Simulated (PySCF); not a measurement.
# Si3H8S2: NMR shielding calculation

System: Si3H8S2.
Method: GIAO WP04/pcSseg-1 NMR shielding, non-relativistic, gas phase (PySCF 2.14.0).

The geometry comes from this level: PBE0-D3(BJ)/def2-SVP. Figures and captions count atoms from 1; the log counts them from 0 in places.

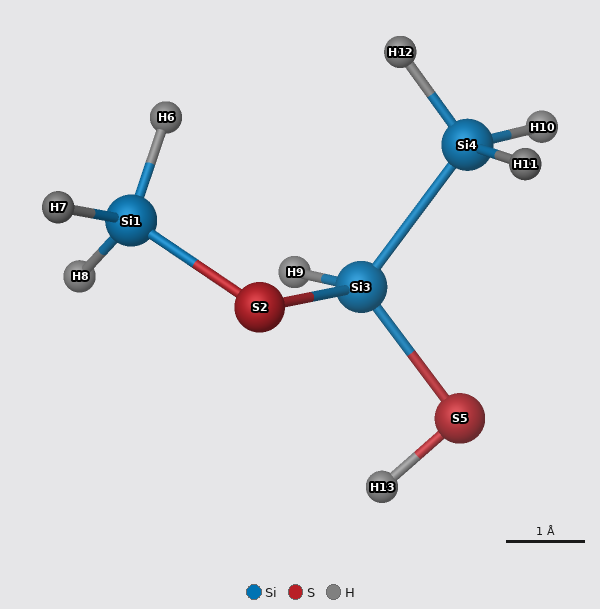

Fig. 1: The structure (ball-and-stick view, seen at a tilt; atoms are numbered from 1 in the order of the input).

Input file
```
{"job": {"kind": "nmr", "xc": "WP04", "basis": "pcSseg-1", "pop": false}, "charge": 0, "multiplicity": 1}
Si     2.446707     0.310659    -0.270225
S      0.793014    -0.186955    -1.554061
Si    -0.609670    -0.728255    -0.000021
Si    -1.900413     1.152758     0.511249
S     -1.951440    -2.236006    -0.713529
H      2.010944     1.247456     0.809298
H      3.461615     0.972380    -1.137074
H      3.028024    -0.911028     0.360175
H      0.190335    -1.210241     1.171209
H     -2.919082     0.853496     1.563696
H     -2.584347     1.607639    -0.735659
H     -0.984482     2.228050     0.999281
H     -0.979163    -3.130901    -1.001128
```

The first line tells a small driver script what to run in PySCF; the rest is the geometry in Å.

Run as:
```bash
OMP_NUM_THREADS=1 python <driver script> task.json out
```

Output
```
coarse grid: 13080 points
cycle   1  E = -1687.3149330062  dE = -3.150e-02  |g| = 5.401e-01  |ddm| = 3.369e+00
cycle   2  E = -1687.2677467243  dE =  4.719e-02  |g| = 6.432e-01  |ddm| = 1.571e+00
cycle   3  E = -1687.3783188416  dE = -1.106e-01  |g| = 9.633e-02  |ddm| = 1.065e+00
cycle   4  E = -1687.3810856666  dE = -2.767e-03  |g| = 2.276e-02  |ddm| = 1.698e-01
cycle   5  E = -1687.3812380387  dE = -1.524e-04  |g| = 7.320e-03  |ddm| = 4.077e-02
cycle   6  E = -1687.3812539831  dE = -1.594e-05  |g| = 1.733e-03  |ddm| = 1.207e-02
cycle   7  E = -1687.3812549820  dE = -9.989e-07  |g| = 2.450e-04  |ddm| = 2.707e-03
final grid: 102248 points
cycle   8  E = -1687.4137590654  dE = -1.009e-05  |g| = 2.977e-03  |ddm| = 1.683e-02
cycle   9  E = -1687.4137578282  dE =  1.237e-06  |g| = 3.434e-03  |ddm| = 7.770e-03
cycle  10  E = -1687.4137609394  dE = -3.111e-06  |g| = 4.742e-04  |ddm| = 5.019e-03
cycle  11  E = -1687.4137610099  dE = -7.054e-08  |g| = 7.558e-05  |ddm| = 8.193e-04
cycle  12  E = -1687.4137610116  dE = -1.662e-09  |g| = 2.813e-05  |ddm| = 1.476e-04
cycle  13  E = -1687.4137610118  dE = -2.469e-10  |g| = 5.127e-06  |ddm| = 4.757e-05
```

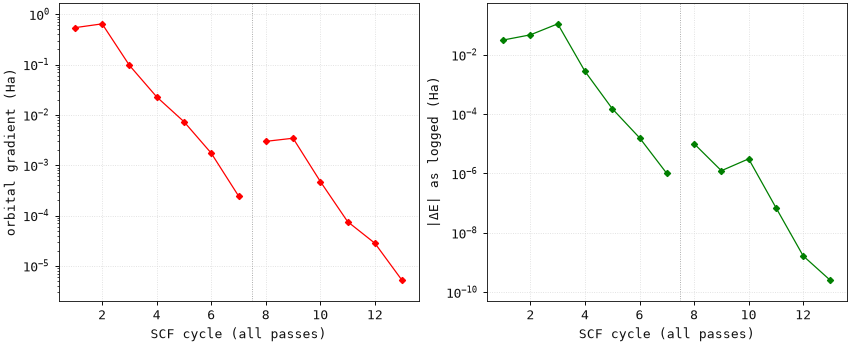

Fig. 2: Convergence of the self-consistent field: orbital gradient and size of the energy change against the SCF cycle. The dotted line marks the change from a coarse to the final integration grid. The first 7 cycles use a coarse grid, the final grid takes over at cycle 8, and the field converges after 13 cycles in all.

```
converged SCF energy = -1687.4137610118

GIAO shielding tensors (ppm)
atom      isotropic    diamagn.    paramagn.     s11        s22        s33       span
  0 Si     384.627     881.442    -496.815    346.729    372.906    434.244     87.515
  1 S      745.706    1065.557    -319.851    659.361    719.563    858.193    198.832
  2 Si     326.772     883.690    -556.919    258.619    350.731    370.965    112.347
  3 Si     423.648     882.148    -458.501    412.715    422.968    435.259     22.543
  4 S      639.024    1060.840    -421.815    511.429    623.256    782.388    270.959
  5 H       27.799      31.207      -3.407     23.684     26.927     32.787      9.103
  6 H       27.639      28.574      -0.934     24.033     25.082     33.803      9.770
  7 H       27.651      29.790      -2.139     23.871     25.802     33.279      9.408
  8 H       26.736      32.442      -5.706     22.724     26.601     30.882      8.158
  9 H       28.428      29.154      -0.727     25.033     26.361     33.889      8.856
 10 H       28.441      29.673      -1.232     25.534     26.885     32.904      7.370
 11 H       28.509      30.685      -2.176     24.999     27.554     32.973      7.974
 12 H       30.919      30.229       0.690     22.957     28.827     40.973     18.015
```

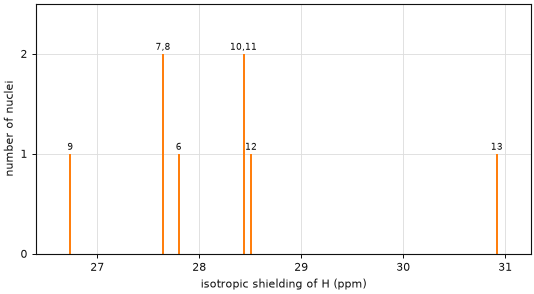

Fig. 3: Isotropic shieldings of the hydrogen nuclei in this fixed geometry, labelled by atom number; shielding grows to the right, so chemical shift grows to the left. The least shielded is H9 (26.7 ppm), the most shielded H13 (30.9 ppm).

Results in brief

- outcome: converged
- total energy: −1687.413761 hartree
- HOMO: −8.42 eV
- LUMO: −2.24 eV
- dipole moment: 1.80 D
- isotropic shielding, Si: 326.8 to 423.6 ppm
- isotropic shielding, S: 639.0 to 745.7 ppm
- isotropic shielding, H: 26.7 to 30.9 ppm
- hardware: 1 CPU thread, shared host
- wall time: 16 s
- peak memory: 0.89 GiB

Hardware: one thread of Arm Neoverse V2. The machine was shared with other jobs.
